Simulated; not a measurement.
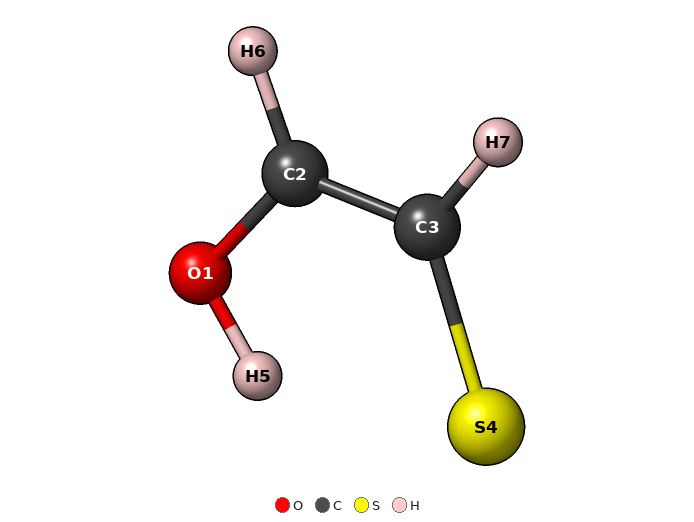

Numbered structure. The species has charge −1 and is a spin singlet. The geometry was computed by an optimisation with PBE0-D4/def2-TZVPD. No frequency run is at hand to confirm it as a minimum.

Describe the coordination of atom 2.

C2 has 3 neighbours (O1 at 1.37, C3 at 1.34, H6 at 1.08 Å); the arrangement is trigonal planar.

How are the neighbours of atom 1 arranged?

O1 has 2 neighbours (C2 at 1.37, H5 at 0.99 Å); the arrangement is bent.

Describe the coordination of atom 3.

C3 has 3 neighbours (C2 at 1.34, S4 at 1.74, H7 at 1.09 Å); the arrangement is trigonal planar.

What is the dihedral angle O1–C2–C3–S4?

0° in size, that is syn (eclipsed).

Run time: the PBE0-D4/def2-TZVPD run behind this (7 atoms in its input) needed 26 s of wall time on 2 threads of Arm Neoverse V2. The host was shared, so the time is rough. The program was a development build.
